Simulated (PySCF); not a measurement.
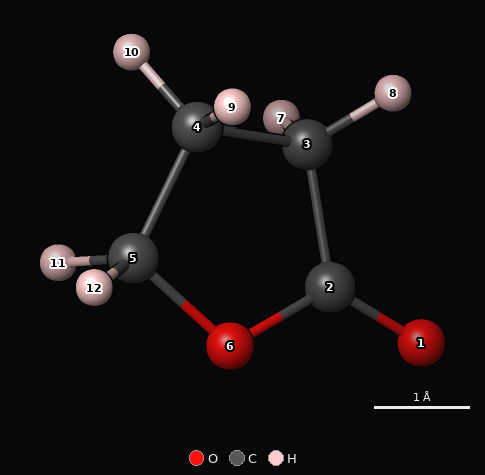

Figure 1. The structure (ball-and-stick view, seen at a tilt; atoms are numbered from 1 in the order of the input). Bond lengths as drawn: C–C 1.52 to 1.53 Å, C–H 1.09 to 1.10 Å and C–O 1.19 to 1.42 Å.

## Run report: C$_{4}$H$_{6}$O$_{2}$, single-point calculation

The run: single-point calculation of C$_{4}$H$_{6}$O$_{2}$, SMILES O=C1CCCO1. Method and program: PBE/cc-pVDZ, RKS (PySCF 2.14.0).

The geometry comes from this level: GFN2-xTB.

The input (job.py)
```python
# O=C1CCCO1
from pyscf import gto, dft

system = gto.Mole()
system.atom = '''
O     -1.446290    -0.736640     2.056740
C     -0.878620    -0.402710     1.059760
C      0.618370    -0.473020     0.783660
C      0.788610     0.421290    -0.438540
C     -0.607950     0.372160    -1.070930
O     -1.512300     0.097150    -0.011260
H      0.869520    -1.514070     0.570430
H      1.185080    -0.155960     1.655660
H      1.028540     1.440540    -0.133680
H      1.554630     0.071950    -1.126540
H     -0.689190    -0.432900    -1.810800
H     -0.910400     1.312220    -1.534510
'''
system.max_memory = 1860
system.verbose = 3
system.charge = 0
system.basis = 'cc-pvdz'
system.build()

mf = dft.RKS(system, xc='pbe')
mf.conv_tol = 1e-10
mf.grids.level = 5
mf.kernel()
if not mf.converged:
    mf = mf.newton().run(mf.mo_coeff, mf.mo_occ)

e_tot = mf.e_tot
print('E = %.10f Eh' % e_tot)
```

Machine: 1 thread of Intel Xeon @ 2.70GHz, 189 GiB of memory available, shared host.

Run as:
```bash
OMP_NUM_THREADS=1 python job.py
```

The program's output
```
converged SCF energy = -306.14892900423
E = -306.1489290042 Eh
```

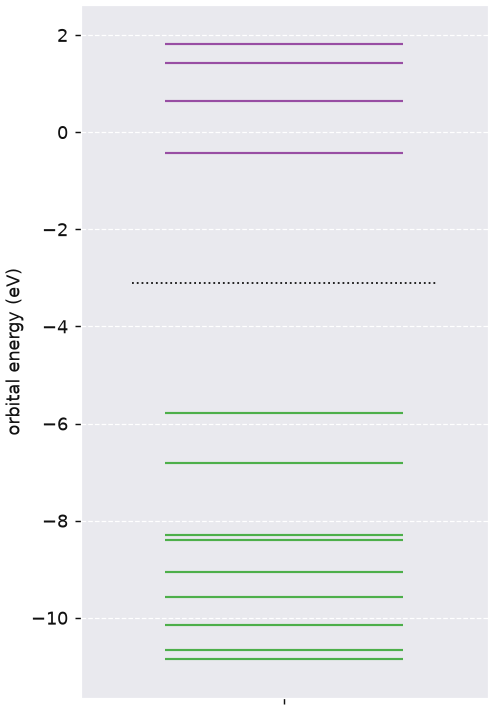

Figure 2. Orbital energies near the frontier; the dotted line parts filled from empty levels, and levels within 0.02 eV of each other stand side by side. Highest filled −5.79 eV, lowest empty −0.43 eV, 5.36 eV apart.

Summary

| quantity | value |
| --- | --- |
| outcome | converged |
| total energy | −306.148929 hartree |
| basis functions | 114 |
| HOMO | −5.79 eV |
| LUMO | −0.43 eV |
| dipole moment | 4.04 D |
| wall time | 58 s |
| peak memory | 0.62 GiB |
